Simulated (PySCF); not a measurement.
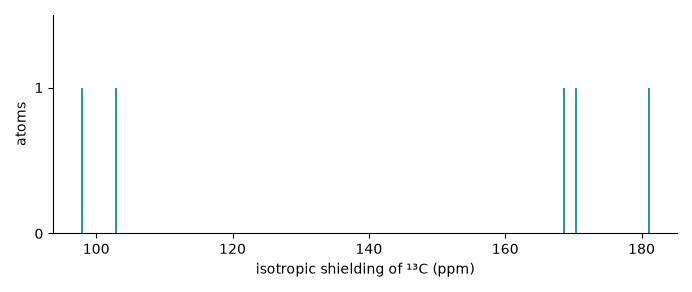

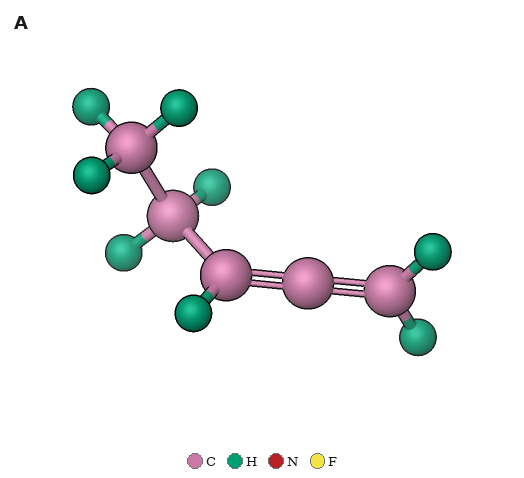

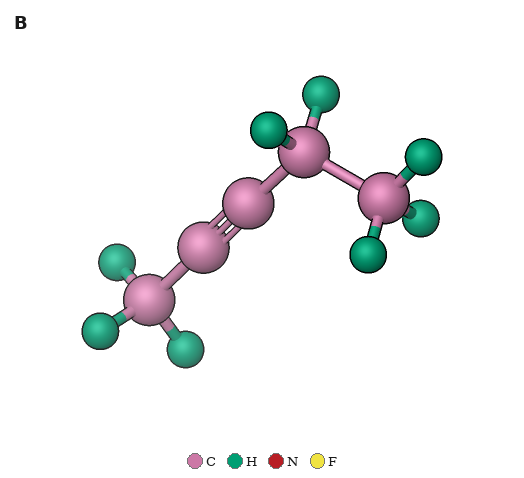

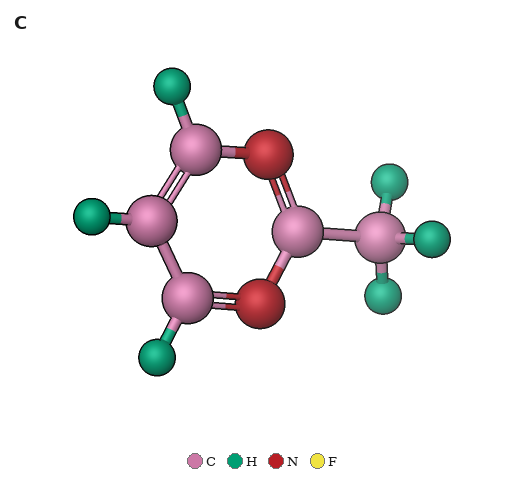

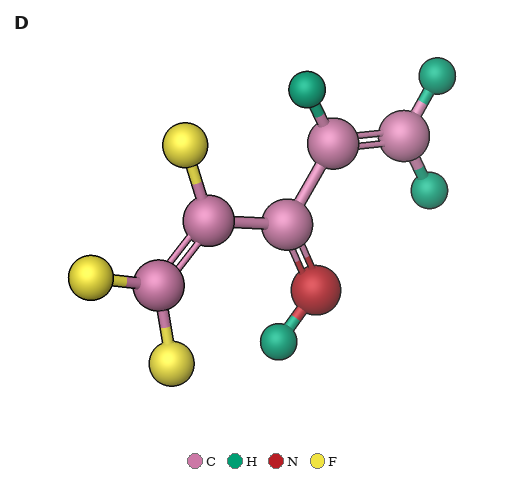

The sticks are computed shieldings of one of the molecules, for one fixed geometry (PBE0-D3(BJ)/def2-SVP) with near-equal lines merged to their mean. Low shielding means a high chemical shift. Method: GIAO PBE0/pcSseg-1 NMR shielding, non-relativistic, IEF-PCM dimethylsulfoxide (PySCF 2.14.0).

Which molecule gives this pattern?

Answer. B, `CC#CCC`. Its 5 C atoms give lines at 97.8, 103.0, 168.7, 170.3, 181.0 ppm.

Cost: 4 timed runs behind this (PBE0/pcSseg-1 NMR shielding; inputs of 13 atoms) needed 23 to 31 s of wall time each, on one thread (processor not recorded).
